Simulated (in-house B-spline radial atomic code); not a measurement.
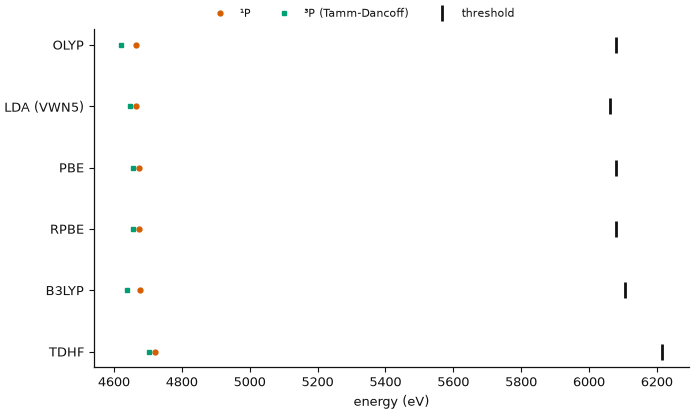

The closed-shell system Ti²⁰⁺, 1s2. All runs are linear response, non-relativistic, without spin-orbit coupling, computed with an in-house B-spline radial code. The plot shows the lowest ¹P (full response) and ³P (Tamm-Dancoff) excitations, 1s→2p, by B3LYP, LDA (VWN5), OLYP, PBE, RPBE and TDHF, with each method's ionisation threshold.

### How do the methods compare?

The ¹P energy runs from 4664 eV (OLYP) to 4721 eV (TDHF), the ³P energy from 4620 eV (OLYP) to 4702 eV (TDHF). The gap between the two (full singlet less Tamm-Dancoff triplet) is smallest for LDA (VWN5) (16.7 eV) and largest for OLYP (43.8 eV). The thresholds spread from 6062 eV to 6216 eV.

Timing: 5 of the runs behind this took 0.1 s of wall time each, on one thread of Arm Neoverse N1. The hosts were shared, so the times are rough.
